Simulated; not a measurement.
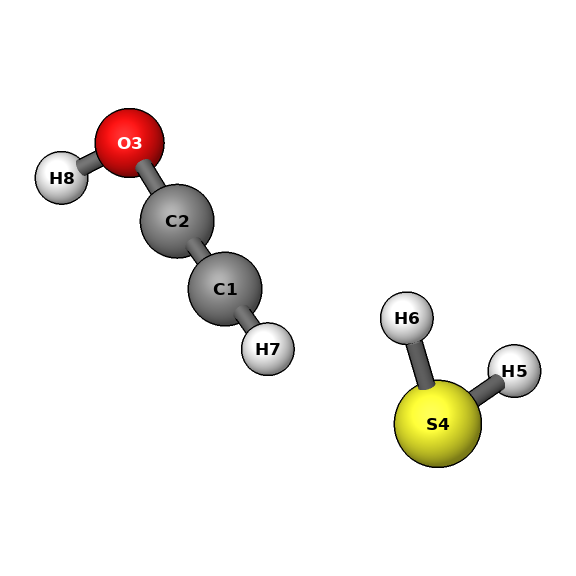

The questions are on Mulliken charges. The computed structure is the end point of a PBE0-D4/def2-TZVP optimisation. No frequency run is at hand to confirm it as a minimum. Method: RKS PBE0-D4/def2-TZVP.

**Which atom carries the highest charge (most positive or least negative)?**

H8 (0.35 e).

**And the lowest?**

C1 (−0.39 e).

Give the Mulliken charges atom by atom.

| atom | value (e) |
| --- | --- |
| C1 | −0.39 |
| C2 | 0.20 |
| O3 | −0.37 |
| S4 | −0.36 |
| H5 | 0.18 |
| H6 | 0.18 |
| H7 | 0.20 |
| H8 | 0.35 |

Mulliken values depend strongly on the basis set and can even reverse the polarity of a bond.

Run time: a run of the PBE0-D4/def2-TZVP calculation behind this (8 atoms in its input) took 62 s (wall time) on 2 threads of Arm Neoverse V1. The host was shared with other jobs. The program was a development build.
